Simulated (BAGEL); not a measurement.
# doublet CuSH+: levels of theory compared

Wanted: a comparison of 4 runs (ROHF/6-31G*, UHF/6-31G*, ROHF/cc-pVTZ, UHF/cc-pVTZ) of doublet CuSH+. 

The calculation is run with BAGEL 1.2.2.

### 1 The system as given

CuSH+ has 3 atoms, charge +1, and is taken as a doublet. SMILES of the parent species: `[SH][Cu]`. The coordinates come from a PBE0-D4/def2-TZVP relaxation. That shape belongs to the parent species and isn't relaxed for this state.

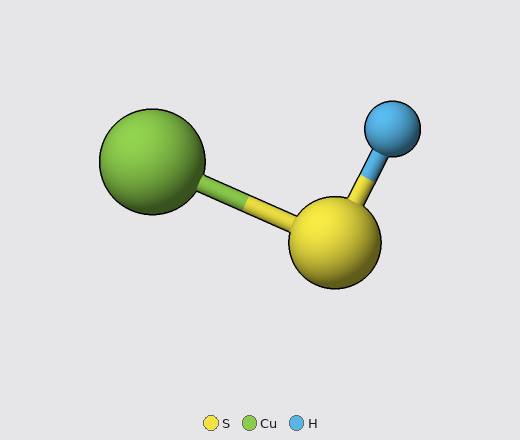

The structure, seen from a chosen angle (sulfur yellow, copper green, hydrogen blue).

### 2 A single-point energy at ROHF/6-31G(d) (density fitting with qzvpp-jkfit, spherical functions) (run 1)

The input, job.json:

```json
{ "bagel" : [

{
  "title" : "molecule",
  "basis" : "6-31gs.json",
  "df_basis" : "qzvpp-jkfit",
  "angstrom" : true,
  "geometry" : [
    { "atom" : "S", "xyz" : [   -0.511900,    0.570500,   -0.230300 ] },
    { "atom" : "Cu", "xyz" : [    1.309500,    0.076500,    0.729600 ] },
    { "atom" : "H", "xyz" : [   -0.808400,   -0.711800,   -0.512600 ] }
  ]
},
{ "title" : "rohf", "charge" : 1, "nopen" : 1 },
{ "title" : "print", "file" : "orbitals.molden", "orbitals" : true }

]}
```

The basis set 6-31G* is read from a file made from the Basis Set Exchange's data (not shown).

Run with:

```console
$ BAGEL_NUM_THREADS=1 BAGEL job.json > job.out
```

Standard output:

```text
* using 1 threads per process

  ===============================================================
  ===============================================================

  *** Geometry ***

  { "atom" : "S", "xyz" : [     -0.967351,      1.078089,     -0.435204 ] },
  { "atom" : "Cu", "xyz" : [      2.474596,      0.144564,      1.378744 ] },
  { "atom" : "H", "xyz" : [     -1.527655,     -1.345107,     -0.968674 ] },

  Number of auxiliary basis functions:      410

  Since a DF basis is specified, we compute 2- and 3-index integrals:
    o Being stored without compression. Storage requirement is 0.010 GB

  Number of basis functions:       54
  Number of electrons      :       46

    * METHOD: MOLECULE                             0.13

  *** Open-shell HF ***

  === Nuclear Repulsion ===
   128.2088743662

      * DIIS with orbital gradients will be used.

  === ROHF iteration (6-31gs.json) ===
      0      -2036.03010126          0.08916505           0.05
      1      -2035.22145115          0.15795427           0.05
      2      -2034.96998849          0.16338299           0.05
      3      -2036.42350298          0.00676468           0.05
      4      -2036.42887434          0.00312716           0.05
      5      -2036.43058455          0.00151907           0.05
      6      -2036.43153028          0.00148862           0.05
      7      -2036.43244821          0.00203293           0.05
      8      -2036.43059881          0.00049908           0.05
      9      -2036.43063155          0.00041938           0.05
     10      -2036.43060023          0.00032963           0.05
     11      -2036.43064727          0.00009155           0.05
     12      -2036.43063693          0.00002842           0.05
     13      -2036.43063843          0.00002212           0.05
     14      -2036.43063824          0.00001747           0.05
     15      -2036.43063908          0.00001341           0.05
     16      -2036.43063988          0.00000715           0.05
     17      -2036.43064021          0.00000402           0.05
     18      -2036.43064019          0.00000153           0.05
     19      -2036.43064005          0.00000166           0.05
     20      -2036.43064009          0.00000063           0.05
     21      -2036.43064003          0.00000056           0.05
     22      -2036.43064004          0.00000037           0.05
     23      -2036.43064003          0.00000024           0.05
     24      -2036.43064002          0.00000018           0.05
     25      -2036.43064003          0.00000009           0.05
     26      -2036.43064001          0.00000008           0.05
     27      -2036.43064002          0.00000007           0.05
     28      -2036.43064001          0.00000005           0.05
     29      -2036.43064001          0.00000004           0.05
     30      -2036.43064001          0.00000003           0.05
     31      -2036.43064001          0.00000002           0.05
     32      -2036.43064001          0.00000001           0.05
     33      -2036.43064001          0.00000001           0.05
    * SCF iteration converged.

    * S^2 (ROHF) is 0.7500

    * Permanent dipole moment:
           (   -1.357768,     0.777440,    -0.677714) a.u.

    * METHOD: ROHF                                 1.78

    * METHOD: PRINT                                0.01

  ===============================================================
```

Run time: 2.1 s. Hardware: 1 thread of Arm Neoverse V2, shared host; peak memory 0.082 GiB.

### 3 The energy at UHF/6-31G(d) (density fitting with qzvpp-jkfit, spherical functions) (run 2)

The input, calc.json:

```json
{ "bagel": [

{
  "title": "molecule",
  "basis": "6-31gs.json",
  "df_basis": "qzvpp-jkfit",
  "angstrom": true,
  "geometry": [
    { "atom": "S", "xyz": [   -0.511900,    0.570500,   -0.230300 ] },
    { "atom": "Cu", "xyz": [    1.309500,    0.076500,    0.729600 ] },
    { "atom": "H", "xyz": [   -0.808400,   -0.711800,   -0.512600 ] }
  ]
},
{
  "title": "uhf",
  "charge": 1,
  "nopen": 1
},
{
  "title": "print",
  "file": "orbitals.molden",
  "orbitals": true
}

]}
```

The basis set 6-31G* is read from a file made from the Basis Set Exchange's data (not shown).

Run with:

```console
$ BAGEL_NUM_THREADS=1 BAGEL calc.json > calc.out
```

Standard output:

```text
* using 1 threads per process

  ===============================================================
  ===============================================================

  *** Geometry ***

  { "atom" : "S", "xyz" : [     -0.967351,      1.078089,     -0.435204 ] },
  { "atom" : "Cu", "xyz" : [      2.474596,      0.144564,      1.378744 ] },
  { "atom" : "H", "xyz" : [     -1.527655,     -1.345107,     -0.968674 ] },

  Number of auxiliary basis functions:      410

  Since a DF basis is specified, we compute 2- and 3-index integrals:
    o Being stored without compression. Storage requirement is 0.010 GB

  Number of basis functions:       54
  Number of electrons      :       46

    * METHOD: MOLECULE                             0.13

  *** Open-shell HF ***

  === Nuclear Repulsion ===
   128.2088743662

      * DIIS with orbital gradients will be used.

  === UHF iteration (6-31gs.json) ===
      0      -2036.03010126          0.08916505           0.05
      1      -2035.22414663          0.15777523           0.05
      2      -2035.00387225          0.16256381           0.05
      3      -2036.42652821          0.00780208           0.05
      4      -2036.43689465          0.00325733           0.05
      5      -2036.43933926          0.00173951           0.05
      6      -2036.44075707          0.00166188           0.05
      7      -2036.44201339          0.00209076           0.05
      8      -2036.43909481          0.00050287           0.05
      9      -2036.43923401          0.00058656           0.05
     10      -2036.43913391          0.00020551           0.05
     11      -2036.43913221          0.00005547           0.05
     12      -2036.43913336          0.00002746           0.05
     13      -2036.43913420          0.00002264           0.05
     14      -2036.43913517          0.00001946           0.05
     15      -2036.43913578          0.00001126           0.05
     16      -2036.43913601          0.00000597           0.05
     17      -2036.43913622          0.00000339           0.05
     18      -2036.43913632          0.00000179           0.05
     19      -2036.43913637          0.00000118           0.05
     20      -2036.43913638          0.00000144           0.05
     21      -2036.43913639          0.00000106           0.05
     22      -2036.43913639          0.00000099           0.05
     23      -2036.43913639          0.00000062           0.05
     24      -2036.43913639          0.00000057           0.05
     25      -2036.43913639          0.00000045           0.05
     26      -2036.43913639          0.00000028           0.05
     27      -2036.43913639          0.00000023           0.05
     28      -2036.43913639          0.00000011           0.05
     29      -2036.43913639          0.00000004           0.05
     30      -2036.43913639          0.00000001           0.05
     31      -2036.43913639          0.00000000           0.05
    * SCF iteration converged.

    * S^2 (UHF) is 0.7826

    * Permanent dipole moment:
           (   -1.314861,     0.766064,    -0.655077) a.u.

    * METHOD: UHF                                  1.68

    * METHOD: PRINT                                0.01

  ===============================================================
```

It took 2 s on 1 thread of Arm Neoverse V2, shared host; peak memory 0.082 GiB.

Run 3 isn't shown in full; the table further down has it.

### 4 The energy at UHF/cc-pVTZ (density fitting with qzvpp-jkfit) (run 4)

The input, calc.json:

```json
{ "bagel" : [

{
  "title" : "molecule",
  "basis" : "cc-pvtz.json",
  "df_basis" : "qzvpp-jkfit",
  "angstrom" : true,
  "geometry" : [
    { "atom" : "S", "xyz" : [   -0.511900,    0.570500,   -0.230300 ] },
    { "atom" : "Cu", "xyz" : [    1.309500,    0.076500,    0.729600 ] },
    { "atom" : "H", "xyz" : [   -0.808400,   -0.711800,   -0.512600 ] }
  ]
},
{ "title" : "uhf", "charge" : 1, "nopen" : 1 },
{ "title" : "print", "file" : "orbitals.molden", "orbitals" : true }

]}
```

The basis set cc-pVTZ is read from a file made from the Basis Set Exchange's data (not shown).

Run with:

```console
$ BAGEL_NUM_THREADS=1 BAGEL calc.json > calc.out
```

Standard output:

```text
* using 1 threads per process

  ===============================================================
  ===============================================================

  *** Geometry ***

  { "atom" : "S", "xyz" : [     -0.967351,      1.078089,     -0.435204 ] },
  { "atom" : "Cu", "xyz" : [      2.474596,      0.144564,      1.378744 ] },
  { "atom" : "H", "xyz" : [     -1.527655,     -1.345107,     -0.968674 ] },

  Number of auxiliary basis functions:      410

  Since a DF basis is specified, we compute 2- and 3-index integrals:
    o Being stored without compression. Storage requirement is 0.044 GB

  Number of basis functions:      116
  Number of electrons      :       46

    * METHOD: MOLECULE                             0.22

  *** Open-shell HF ***

  === Nuclear Repulsion ===
   128.2088743662

      * DIIS with orbital gradients will be used.

  === UHF iteration (cc-pvtz.json) ===
      0      -2036.22228056          0.07944241           0.12
      1      -2033.08718955          0.20389381           0.13
      2      -2029.91036359          0.24080987           0.13
      3      -2036.74193089          0.01925461           0.13
      4      -2036.81288534          0.00683026           0.13
      5      -2036.82444977          0.00314777           0.13
      6      -2036.83113992          0.00323746           0.13
      7      -2036.83493317          0.00301836           0.13
      8      -2036.84756278          0.00204769           0.13
      9      -2036.85528448          0.00213470           0.13
     10      -2036.83624663          0.01208234           0.13
     11      -2036.85867448          0.00164599           0.13
     12      -2036.85915507          0.00034692           0.13
     13      -2036.85919133          0.00016016           0.13
     14      -2036.85919809          0.00002794           0.13
     15      -2036.85919867          0.00000883           0.13
     16      -2036.85919883          0.00000172           0.13
     17      -2036.85919884          0.00000081           0.13
     18      -2036.85919885          0.00000023           0.13
     19      -2036.85919885          0.00000008           0.13
     20      -2036.85919886          0.00000005           0.13
     21      -2036.85919886          0.00000003           0.13
     22      -2036.85919886          0.00000003           0.13
     23      -2036.85919886          0.00000001           0.13
    * SCF iteration converged.

    * S^2 (UHF) is 0.7641

    * Permanent dipole moment:
           (   -0.389763,     0.494897,    -0.169413) a.u.

    * METHOD: UHF                                  3.36

    * METHOD: PRINT                                0.02

  ===============================================================
```

It took 3.9 s on 1 thread of Arm Neoverse V2, shared host; peak memory 0.13 GiB.

### 5 Overview of the runs

```tsv
run	level	energy (Eh)	⟨S²⟩	wall time
1	ROHF/6-31G* (density fitting with qzvpp-jkfit, spherical functions)	-2036.430640	0.750	2.1 s
2	UHF/6-31G* (density fitting with qzvpp-jkfit, spherical functions)	-2036.439136	0.783	2 s
3	ROHF/cc-pVTZ (density fitting with qzvpp-jkfit)	-2036.853514	0.750	3.6 s
4	UHF/cc-pVTZ (density fitting with qzvpp-jkfit)	-2036.859199	0.764	3.9 s
```

### 6 Summary of results

```
           quantity           value
run 4: total energy  -2036.85920 Eh
        run 4: ⟨S²⟩           0.764
```

What this shows: Over the runs the total energy spans 11.662 eV. All runs together took 12 s, the longest 3.9 s.
